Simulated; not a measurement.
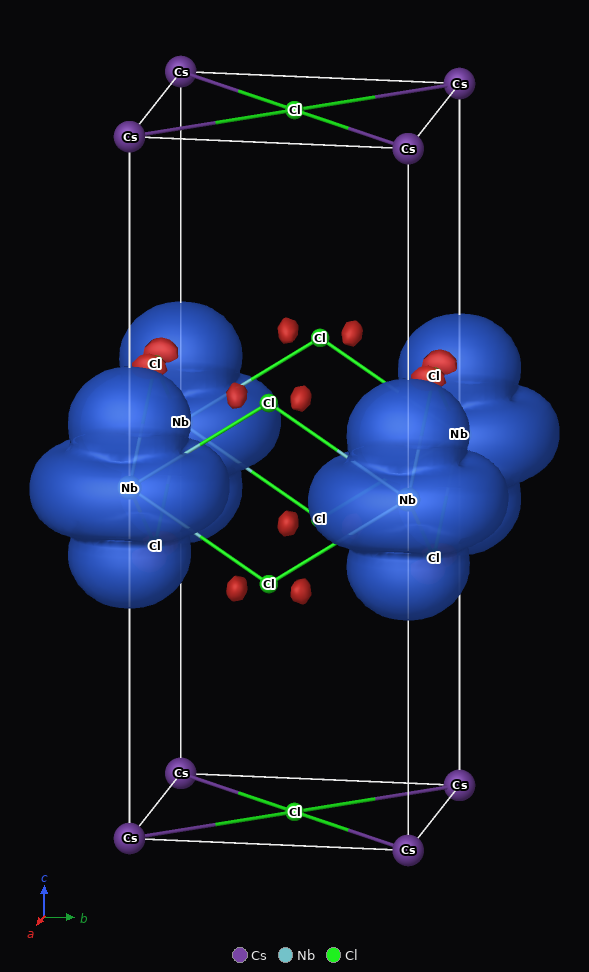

Figure 1: CsNbCl5. Isosurfaces of the spin density (up minus down) at +0.015 (blue) and −0.015 e/Å³ (red), seen slightly off an axis. Sticks mark near contacts.

Space group P4/mmm; a structure generated by program, which may or may not match a known phase; spin-polarised.

Level of theory: DFT PBE, scalar-relativistic, plane waves, PAW.

The density is the valence pseudo-density of a PAW calculation; it isn't the true density close to the nuclei.

```cif
data_structure
_symmetry_space_group_name_H-M 'P 1'
_symmetry_Int_Tables_number 1
_cell_length_a 4.4269
_cell_length_b 4.4269
_cell_length_c 11.2757
_cell_angle_alpha 90.000
_cell_angle_beta 90.000
_cell_angle_gamma 90.000
_cell_volume 220.98
loop_
_atom_site_label
_atom_site_type_symbol
_atom_site_fract_x
_atom_site_fract_y
_atom_site_fract_z
_atom_site_occupancy
Cs1 Cs 0.00000 0.00000 0.00000 1
Nb1 Nb 0.00000 0.00000 0.50000 1
Cl1 Cl 0.00000 0.50000 0.37102 1
Cl2 Cl 0.00000 0.50000 0.62898 1
Cl3 Cl 0.50000 0.00000 0.37102 1
Cl4 Cl 0.50000 0.00000 0.62898 1
Cl5 Cl 0.50000 0.50000 0.00000 1
```

Q: Which atoms carry the moments, and with what signs?

A: The largest spin moments sit on Nb: +0.8 μB in one cell of 7 atoms: parallel main moments, as they must be, since the calculation's own cell holds one magnetic site. The cell of the calculation (7 atoms) carries 1.1 μB of net spin moment.

Timing: the PBE cell relaxation behind this (7 atoms in its input) needed 3.3 min of wall time on one thread of Intel Xeon Platinum 8488C (Sapphire Rapids), with a peak memory of 0.9 GiB. Launch command: `dft run input.yaml --threads 1 --pin off --max-ram 2560MiB --backend cpu --events-out ev --progress --plain --runs-dir out`. The host was shared, so the time is rough. The program was a development build.
